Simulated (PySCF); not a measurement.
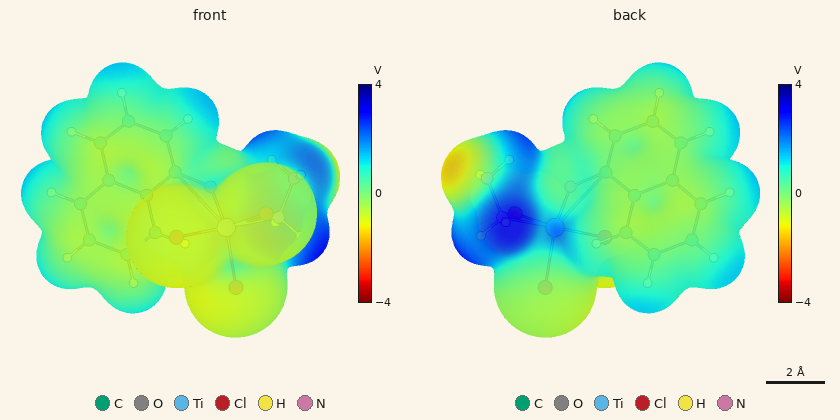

Figure 1: C10H11Cl3N2OTi. The electrostatic potential painted on the density surface at 0.004 e/bohr³, seen from the front and from behind; the colour scale runs from red (negative) to blue (positive).

Geometry: GFN2-xTB.

Computed with PySCF 2.14.0, PBE0-D3(BJ)/def2-SVP, SCF density, gas phase.

```yaml
atoms:
  - { symbol: C, position_ang: [2.2312, -0.1547, -1.3647] }
  - { symbol: C, position_ang: [0.9630, 0.2838, -1.7769] }
  - { symbol: C, position_ang: [-0.1335, 0.0529, -0.9917] }
  - { symbol: C, position_ang: [0.0001, -0.6190, 0.2418] }
  - { symbol: C, position_ang: [1.2769, -1.0789, 0.6551] }
  - { symbol: C, position_ang: [2.3832, -0.8255, -0.1834] }
  - { symbol: C, position_ang: [1.4035, -1.7560, 1.8868] }
  - { symbol: C, position_ang: [0.3114, -1.9620, 2.6837] }
  - { symbol: C, position_ang: [-0.9548, -1.5039, 2.2983] }
  - { symbol: C, position_ang: [-1.1196, -0.8377, 1.1031] }
  - { symbol: O, position_ang: [-2.3160, -0.3663, 0.7383] }
  - { symbol: Ti, position_ang: [-2.8433, 1.2128, 0.3715] }
  - { symbol: Cl, position_ang: [-4.4466, 1.8494, 1.6974] }
  - { symbol: Cl, position_ang: [-2.9469, 2.4298, -1.4366] }
  - { symbol: Cl, position_ang: [-1.2692, 2.3307, 1.3673] }
  - { symbol: H, position_ang: [3.0869, 0.0412, -1.9932] }
  - { symbol: H, position_ang: [0.8578, 0.8047, -2.7167] }
  - { symbol: H, position_ang: [-1.1290, 0.3778, -1.3162] }
  - { symbol: H, position_ang: [3.3580, -1.1678, 0.1323] }
  - { symbol: H, position_ang: [2.3799, -2.1008, 2.1922] }
  - { symbol: H, position_ang: [0.4141, -2.4741, 3.6285] }
  - { symbol: H, position_ang: [-1.8144, -1.6453, 2.9400] }
  - { symbol: N, position_ang: [-4.4967, 0.0566, -0.6817] }
  - { symbol: N, position_ang: [-5.1414, -0.9127, 0.2000] }
  - { symbol: H, position_ang: [-4.2422, -0.4547, -1.5377] }
  - { symbol: H, position_ang: [-5.2235, 0.7312, -0.9525] }
  - { symbol: H, position_ang: [-5.5128, -0.3811, 0.9925] }
  - { symbol: H, position_ang: [-4.4034, -1.5187, 0.5690] }
```

Q: Which sites attract a positive test charge, and which a negative one?

A: A positive charge is drawn to the negative regions and a negative charge to the positive ones. The most negative region (about −1.4 V) lies over N24, the most positive (about +2.9 V) over H25 and H26. N24 is a likely acceptor of a hydrogen bond.

Q: What dipole moment does the calculation give?

A: Its dipole moment is 4.11 D.

Cost: the PySCF run behind this (28 atoms in its input) took 4.4 min of wall time on one thread of Arm Neoverse V2, with a peak memory of 1.8 GiB. The host was shared with other jobs.
